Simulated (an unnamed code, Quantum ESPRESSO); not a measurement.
# Band edges of Sc2CCl2 MXene, 1 layer under strain, part 2 of 2

Wanted: deformation of the bands of Sc2CCl2 MXene, 1 layer, driven from Python.

Quantum ESPRESSO 7.5; plane-wave DFT, PBE, GBRV ultrasoft pseudopotentials; geometry by the unnamed code with PAW datasets.

So far: The starting structure; Geometry from the unnamed code.

### Step 3. The script

Under ESM bc1 levels count from the vacuum, or from the mean of the two vacuum levels where the sheet has a dipole, so band edges at unlike strains can be compared.

Level of this step: plane-wave DFT, PBE, GBRV ultrasoft pseudopotentials (Quantum ESPRESSO 7.5).

run.py reads:

```python
import json
import numpy as np
from ase import Atoms
from ase.calculators.espresso import Espresso, EspressoProfile

profile = EspressoProfile(command='mpirun -n 2 pw.x -nk 2', pseudo_dir='../pseudo')
pseudopotentials = {'C': 'c_pbe_v1.2.uspp.F.UPF', 'Cl': 'cl_pbe_v1.4.uspp.F.UPF', 'Sc': 'sc_pbe_v1.uspp.F.UPF'}
system = {'ecutwfc': 40, 'ecutrho': 200, 'occupations': 'smearing', 'smearing': 'fd', 'degauss': 0.002}


def calculator(name, kpts, **extra):
    data = dict(control=dict(tprnfor=True, verbosity='high', disk_io='none'),
                system=system | extra,
                electrons=dict(conv_thr=1e-09, mixing_beta=0.4, mixing_mode='plain',
                               electron_maxstep=100))
    return Espresso(profile=profile, directory=name, pseudopotentials=pseudopotentials, kpts=kpts, input_data=data)


def centre(atoms):
    z = atoms.positions[:, 2]
    atoms.positions[:, 2] -= (z.max() + z.min()) / 2  # ESM wants the slab about z = 0
    return atoms

sheet = Atoms(
    ['Cl', 'Sc', 'C', 'Sc', 'Cl'],
    scaled_positions=[
        [0.3333333333, 0.6666666667, 0.3620423533],
        [0.6666666667, 0.3333333333, 0.4415124668],
        [0.0000000000, 0.0000000000, 0.4999999984],
        [0.3333333333, 0.6666666667, 0.5584875678],
        [0.6666666667, 0.3333333333, 0.6379576138]],
    cell=[
        [3.445476325256, 0.000000000000, 0.000000000000],
        [-1.722738162628, 2.983870025810, 0.000000000000],
        [0.000000000000, 0.000000000000, 21.029126257400]],
    pbc=True)

rows = []
for strain in [-0.03, -0.015, 0.0, 0.015, 0.03]:
    atoms = sheet.copy()
    atoms.set_cell(sheet.cell.array * [[1 + strain], [1 + strain], [1]], scale_atoms=True)
    atoms = centre(atoms)
    atoms.calc = calculator(f's{strain:+.3f}', (12, 12, 1), assume_isolated='esm', esm_bc='bc1', nbnd=24)
    energy = atoms.get_potential_energy()
    levels = np.array([atoms.calc.get_eigenvalues(kpt=i) for i in range(len(atoms.calc.get_ibz_k_points()))])
    top, bottom = levels[:, 19].max(), levels[:, 20].min()
    direct = (levels[:, 20] - levels[:, 19]).min()
    rows.append([strain, energy, top, bottom, direct])
    print(f'strain {strain:+.3f}: E = {energy:.5f} eV, valence top {top:.3f}, conduction bottom {bottom:.3f}, '
          f'gap {bottom - top:.3f}, least direct gap {direct:.3f} eV')

x, energy, top, bottom, direct = np.array(rows).T
area = np.linalg.norm(np.cross(*sheet.cell[:2]))
stiffness = np.polyfit(x, energy, 2)[0] / area * 16.0218  # C11 + C12, heights clamped
print(f'valence and conduction edges move by {np.polyfit(x, top, 1)[0]:.2f} and {np.polyfit(x, bottom, 1)[0]:.2f} eV per unit biaxial strain')
print(f'C11 + C12 with clamped heights: {stiffness:.1f} N/m')
json.dump(dict(rows=rows, stiffness=stiffness), open('result.json', 'w'))
```

The run is started by

```console
$ OMP_NUM_THREADS=1 python run.py
```

The program printed:

```text
strain -0.030: E = -3636.59431 eV, valence top -5.821, conduction bottom -5.082, gap 0.739, least direct gap 1.039 eV
strain -0.015: E = -3636.69002 eV, valence top -5.903, conduction bottom -5.079, gap 0.824, least direct gap 1.114 eV
strain +0.000: E = -3636.72047 eV, valence top -5.978, conduction bottom -5.080, gap 0.898, least direct gap 1.181 eV
strain +0.015: E = -3636.69201 eV, valence top -6.047, conduction bottom -5.086, gap 0.962, least direct gap 1.238 eV
strain +0.030: E = -3636.61075 eV, valence top -6.111, conduction bottom -5.095, gap 1.016, least direct gap 1.287 eV
valence and conduction edges move by -4.82 and -0.22 eV per unit biaxial strain
C11 + C12 with clamped heights: 204.2 N/m
```

The input that ASE wrote for the first run, and its log:

```
&CONTROL
   verbosity        = 'high'
   tprnfor          = .true.
   disk_io          = 'none'
   pseudo_dir       = '../pseudo'
/
&SYSTEM
   nbnd             = 24
   ecutwfc          = 40
   ecutrho          = 200
   occupations      = 'smearing'
   degauss          = 0.002
   smearing         = 'fd'
   assume_isolated  = 'esm'
   esm_bc           = 'bc1'
   ntyp             = 3
   nat              = 5
   ibrav            = 0
/
&ELECTRONS
   electron_maxstep = 100
   conv_thr         = 1e-09
   mixing_mode      = 'plain'
   mixing_beta      = 0.4
/
&IONS
/
&CELL
/
&FCP
/
&RISM
/
ATOMIC_SPECIES
Cl 35.45 cl_pbe_v1.4.uspp.F.UPF
Sc 44.955908 sc_pbe_v1.uspp.F.UPF
C 12.011 c_pbe_v1.2.uspp.F.UPF

K_POINTS automatic
12 12 1  0 0 0

CELL_PARAMETERS angstrom
3.34211203549832 0.00000000000000 0.00000000000000
-1.67105601774916 2.89435392503570 0.00000000000000
0.00000000000000 0.00000000000000 21.02912625740000

ATOMIC_POSITIONS angstrom
Cl -0.0000000002 1.9295692835 -2.9011284247  
Sc 1.6710560179 0.9647846416 -1.2299413742  
C 0.0000000000 0.0000000000 0.0000003123  
Sc -0.0000000002 1.9295692835 1.2299427937  
Cl 1.6710560179 0.9647846416 2.9011284247
```

```text
Program PWSCF v.7.5 starts
[citation notice left out]

     Parallel version (MPI & OpenMP), running on       2 processor cores
     Number of MPI processes:                 2
     Threads/MPI process:                     1

     MPI processes distributed on     1 nodes
[... 1 line left out ...]

Warning: card &CELL ignored
Warning: card &FCP ignored
Warning: card &RISM ignored

     Current dimensions of program PWSCF are:
     Max number of different atomic species (ntypx) = 10
     Max number of k-points (npk) =  40000
     Max angular momentum in pseudopotentials (lmaxx) =  4
     Message from routine setup:
     using ibrav=0 with symmetry is DISCOURAGED, use correct ibrav instead

     K-points division:     npool     =       2
     Subspace diagonalization in iterative solution of the eigenvalue problem:
     a serial algorithm will be used

     G-vector sticks info
     --------------------
     sticks:   dense  smooth     PW     G-vecs:    dense   smooth      PW
     Sum         559     439    139                65633    46931    7775

     Using Slab Decomposition

     bravais-lattice index     =            0
     lattice parameter (alat)  =       6.3157  a.u.
     unit-cell volume          =    1372.7469 (a.u.)^3
     number of atoms/cell      =            5
     number of atomic types    =            3
     number of electrons       =        40.00
     number of Kohn-Sham states=           24
     kinetic-energy cutoff     =      40.0000  Ry
     charge density cutoff     =     200.0000  Ry
     scf convergence threshold =      1.0E-09
     mixing beta               =       0.4000
     number of iterations used =            8  plain     mixing
     Exchange-correlation= SLA  PW   PBE  PBE
                           (   1   4   3   4   0   0   0)

     Effective Screening Medium Method
     =================================
     Boundary Conditions: Vacuum-Slab-Vacuum
     total charge in unit cell        =   0.0000
     grid points for fit at edges     =        4

[... 10 lines left out ...]
     PseudoPot. # 1 for Cl read from file:
     ../pseudo/cl_pbe_v1.4.uspp.F.UPF
     Pseudo is Ultrasoft + core correction, Zval =  7.0
     Generated by new atomic code, or converted to UPF format
     Using radial grid of  909 points,  6 beta functions with:
                l(1) =   0
                l(2) =   0
                l(3) =   1
                l(4) =   1
                l(5) =   2
                l(6) =   2
     Q(r) pseudized with  8 coefficients,  rinner =    1.300   1.300   1.300
                                                       1.300   1.300

     PseudoPot. # 2 for Sc read from file:
     ../pseudo/sc_pbe_v1.uspp.F.UPF
     Pseudo is Ultrasoft + core correction, Zval = 11.0
     Generated by new atomic code, or converted to UPF format
     Using radial grid of  849 points,  6 beta functions with:
                l(1) =   0
[... 785 lines left out ...]

     negative rho (up, down):  3.057E-02 0.000E+00

     Forces acting on atoms (cartesian axes, Ry/au):

     atom    1 type  1   force =     0.00000000   -0.00000000   -0.01158759
     atom    2 type  2   force =     0.00000000    0.00000000   -0.00101411
     atom    3 type  3   force =     0.00000000    0.00000000    0.00000000
     atom    4 type  2   force =     0.00000000    0.00000000    0.00101411
     atom    5 type  1   force =     0.00000000    0.00000000    0.01158759
     The non-local contrib.  to forces
     atom    1 type  1   force =     0.00000000    0.00000000    0.14081486
     atom    2 type  2   force =     0.00000000    0.00000000   -0.13934492
     atom    3 type  3   force =     0.00000000    0.00000000    0.00000000
     atom    4 type  2   force =     0.00000000   -0.00000000    0.13934492
     atom    5 type  1   force =     0.00000000   -0.00000000   -0.14081486
     The ionic contribution  to forces
     atom    1 type  1   force =     0.00000000   -0.00000000  -82.01270316
     atom    2 type  2   force =    -0.00000000    0.00000000  -58.75860831
     atom    3 type  3   force =    -0.00000000    0.00000000   -0.00000385
     atom    4 type  2   force =     0.00000000   -0.00000000   58.75861780
     atom    5 type  1   force =    -0.00000000    0.00000000   82.01269752
     The local contribution  to forces
     atom    1 type  1   force =     0.00000000   -0.00000000   81.86176452
     atom    2 type  2   force =    -0.00000001    0.00000001   58.90166881
     atom    3 type  3   force =    -0.00000000    0.00000000   -0.00000794
     atom    4 type  2   force =     0.00000002   -0.00000001  -58.90185630
     atom    5 type  1   force =    -0.00000000    0.00000000  -81.86176241
     The core correction contribution to forces
     atom    1 type  1   force =    -0.00000000    0.00000000   -0.00145558
     atom    2 type  2   force =     0.00000000   -0.00000000   -0.00483731
     atom    3 type  3   force =    -0.00000000    0.00000000    0.00000001
     atom    4 type  2   force =    -0.00000000    0.00000000    0.00483784
     atom    5 type  1   force =     0.00000000   -0.00000000    0.00145558
     The Hubbard contrib.    to forces
     atom    1 type  1   force =     0.00000000    0.00000000    0.00000000
     atom    2 type  2   force =     0.00000000    0.00000000    0.00000000
     atom    3 type  3   force =     0.00000000    0.00000000    0.00000000
     atom    4 type  2   force =     0.00000000    0.00000000    0.00000000
     atom    5 type  1   force =     0.00000000    0.00000000    0.00000000
     The SCF correction term to forces
     atom    1 type  1   force =     0.00000000    0.00000000   -0.00000999
     atom    2 type  2   force =     0.00000000   -0.00000000    0.00001889
     atom    3 type  3   force =    -0.00000000   -0.00000000    0.00000000
     atom    4 type  2   force =    -0.00000000    0.00000000   -0.00001889
     atom    5 type  1   force =    -0.00000000   -0.00000000    0.00000999

     Total force =     0.016450     Total SCF correction =     0.000030
     Message from routine punch:
     Nothing written, as per user request (disk_io='none')

[... 1 line left out ...]

[... 1 line left out ...]

[... 1 line left out ...]

[... 3 lines left out ...]

[... 1 line left out ...]

[... 2 lines left out ...]

[... 1 line left out ...]

[... 1 line left out ...]

=------------------------------------------------------------------------------=
   JOB DONE.
=------------------------------------------------------------------------------=
```

Read from the output:

* biaxial stiffness: 204.2 N/m

Band edge from the vacuum level against biaxial strain:

| biaxial strain (%) | valence top (eV) | conduction bottom (eV) |
| --- | --- | --- |
| -3.00 | -5.82 | -5.08 |
| -1.50 | -5.90 | -5.08 |
| 0.00 | -5.98 | -5.08 |
| 1.50 | -6.05 | -5.09 |
| 3.00 | -6.11 | -5.10 |

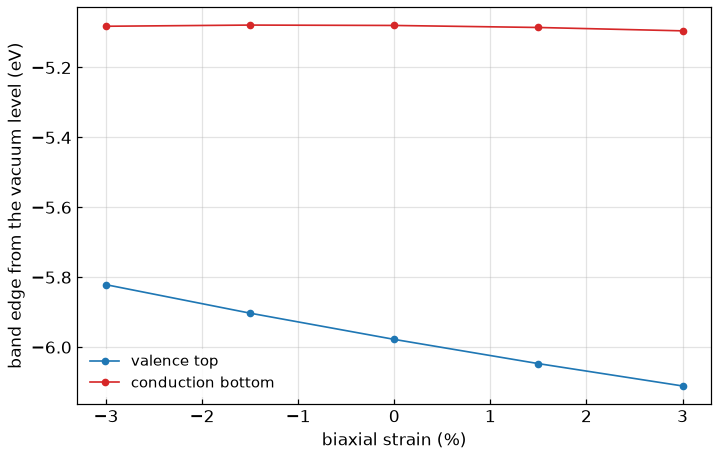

Band edge from the vacuum level, plotted against biaxial strain.

Gap against biaxial strain:

| biaxial strain (%) | on the mesh (eV) | least direct (eV) |
| --- | --- | --- |
| -3.00 | 0.739 | 1.04 |
| -1.50 | 0.824 | 1.11 |
| 0.00 | 0.898 | 1.18 |
| 1.50 | 0.962 | 1.24 |
| 3.00 | 1.02 | 1.29 |

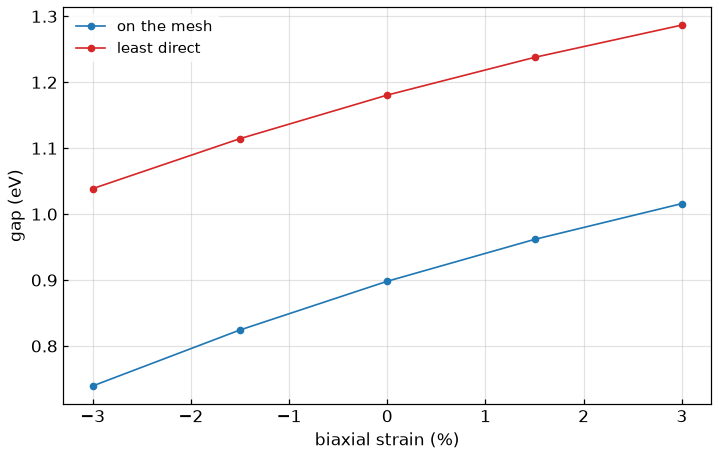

Gap against biaxial strain.

Energy over the lowest against biaxial strain:

| biaxial strain (%) | energy over the lowest (meV) |
| --- | --- |
| -3.00 | 126 |
| -1.50 | 30.5 |
| 0.00 | 0 |
| 1.50 | 28.5 |
| 3.00 | 110 |

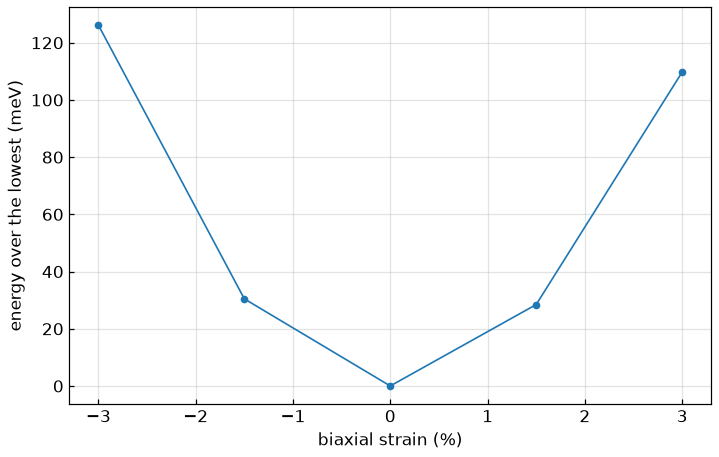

Energy over the lowest, plotted against biaxial strain.

### Step 4. Running the series: PBEsol, GBRV ultrasoft

Level of this step: plane-wave DFT, PBEsol, GBRV ultrasoft pseudopotentials (Quantum ESPRESSO 7.5).

run.py is the input of step 3 with these lines changed:

```diff
@@ -6,3 +6,3 @@
 profile = EspressoProfile(command='mpirun -n 2 pw.x -nk 2', pseudo_dir='../pseudo')
-pseudopotentials = {'C': 'c_pbe_v1.2.uspp.F.UPF', 'Cl': 'cl_pbe_v1.4.uspp.F.UPF', 'Sc': 'sc_pbe_v1.uspp.F.UPF'}
+pseudopotentials = {'C': 'c_pbesol_v1.2.uspp.F.UPF', 'Cl': 'cl_pbesol_v1.4.uspp.F.UPF', 'Sc': 'sc_pbesol_v1.uspp.F.UPF'}
 system = {'ecutwfc': 40, 'ecutrho': 200, 'occupations': 'smearing', 'smearing': 'fd', 'degauss': 0.002}
```

The run is started by

```console
$ OMP_NUM_THREADS=1 python run.py
```

The program printed:

```text
strain -0.030: E = -3632.11455 eV, valence top -5.831, conduction bottom -5.161, gap 0.670, least direct gap 0.975 eV
strain -0.015: E = -3632.14734 eV, valence top -5.912, conduction bottom -5.154, gap 0.758, least direct gap 1.053 eV
strain +0.000: E = -3632.11777 eV, valence top -5.986, conduction bottom -5.151, gap 0.835, least direct gap 1.122 eV
strain +0.015: E = -3632.03204 eV, valence top -6.055, conduction bottom -5.153, gap 0.902, least direct gap 1.182 eV
strain +0.030: E = -3631.89615 eV, valence top -6.118, conduction bottom -5.159, gap 0.959, least direct gap 1.234 eV
valence and conduction edges move by -4.77 and 0.03 eV per unit biaxial strain
C11 + C12 with clamped heights: 194.7 N/m
```

Read from the output:

| Quantity | Value |
| --- | --- |
| biaxial stiffness | 194.7 N/m |

The band edge from the vacuum level by biaxial strain:

| biaxial strain (%) | valence top (eV) | conduction bottom (eV) |
| --- | --- | --- |
| -3.00 | -5.83 | -5.16 |
| -1.50 | -5.91 | -5.15 |
| 0.00 | -5.99 | -5.15 |
| 1.50 | -6.05 | -5.15 |
| 3.00 | -6.12 | -5.16 |

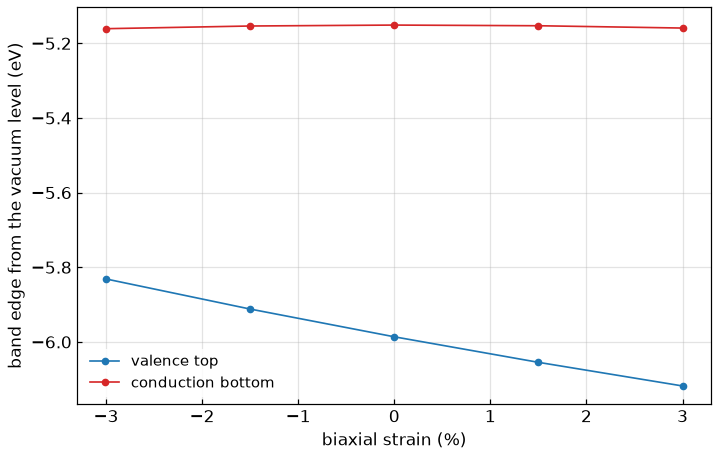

Band edge from the vacuum level against biaxial strain.

Gap against biaxial strain:

| biaxial strain (%) | on the mesh (eV) | least direct (eV) |
| --- | --- | --- |
| -3.00 | 0.670 | 0.975 |
| -1.50 | 0.758 | 1.05 |
| 0.00 | 0.835 | 1.12 |
| 1.50 | 0.902 | 1.18 |
| 3.00 | 0.959 | 1.23 |

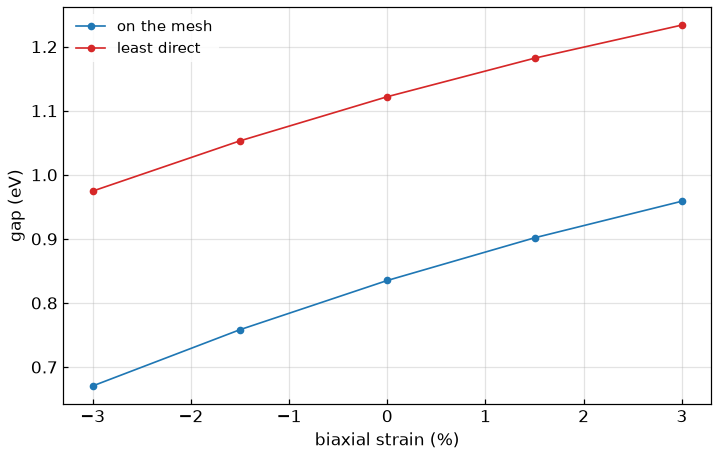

Gap, plotted against biaxial strain.

Table of energy over the lowest by biaxial strain:

| biaxial strain (%) | energy over the lowest (meV) |
| --- | --- |
| -3.00 | 32.8 |
| -1.50 | 0 |
| 0.00 | 29.6 |
| 1.50 | 115 |
| 3.00 | 251 |

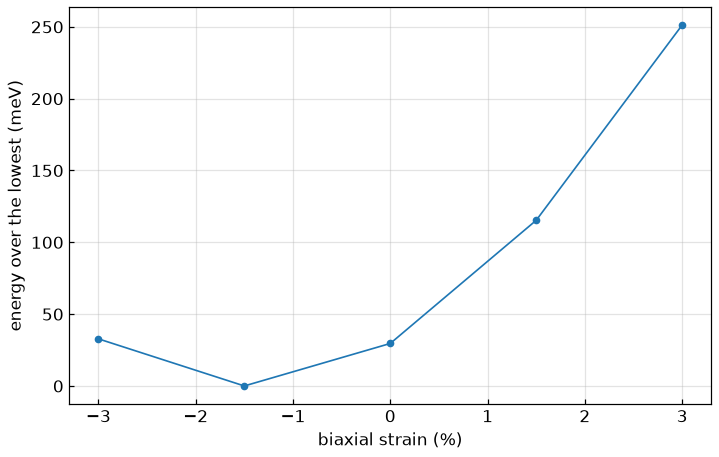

Energy over the lowest, plotted against biaxial strain.

### Step 5. A check by hand

Under equal strain ε in the plane, E = A (C11 + C12) ε². From the points at ±1.5 %: d²E/dε² = (30.45 + 28.46 − 2 × 0.00) meV / 0.015² = 262 eV, and 262/(2 × 10.281 Å²) × 16.02 = 204 N/m.

### Step 6. Results

| Property | Result |
| --- | --- |
| C11 + C12, heights clamped, PBE, GBRV ultrasoft | 204 N/m |
| gap on the mesh at zero strain, PBE, GBRV ultrasoft | 0.90 eV |
| valence top below the vacuum at zero strain, PBE, GBRV ultrasoft | 5.98 eV |
| shift of the valence top per unit biaxial strain, PBE, GBRV ultrasoft | -4.8 eV |
| shift of the conduction bottom per unit biaxial strain, PBE, GBRV ultrasoft | -0.2 eV |
| C11 + C12, heights clamped, PBEsol, GBRV ultrasoft | 195 N/m |
| gap on the mesh at zero strain, PBEsol, GBRV ultrasoft | 0.83 eV |
| valence top below the vacuum at zero strain, PBEsol, GBRV ultrasoft | 5.99 eV |
| shift of the valence top per unit biaxial strain, PBEsol, GBRV ultrasoft | -4.8 eV |
| shift of the conduction bottom per unit biaxial strain, PBEsol, GBRV ultrasoft | 0.0 eV |

**Reading.** The sheet's biaxial stiffness comes to 204 N/m and its gap at zero strain to 0.90 eV (PBE, GBRV ultrasoft). From −3 % to +3 % the gap on the mesh goes from 0.74 to 1.02 eV; it is indirect at every strain. Heights are clamped under strain, which makes a sheet with several atomic planes too stiff. Zero strain is the PBE cell; under PBEsol the energy is lowest near -1.5 %, so its stiffness is taken away from its own minimum. Semilocal gaps are too small.

[Logs are printed without paths, hosts, clocks, repeated set-up lines and the standing remarks that a program may print on its own settings, such as how far it seeks lower states.]

[Hosts, paths, dates, database ids (printed as entryN), source tags and the programs' standing remarks are cut or masked in the printed files.]

[Maps of the electrostatic potential energy from the unnamed code leave out the sawtooth potential of an applied field or a dipole correction, so their vacuum need not be flat; planar profiles and work functions include it.]
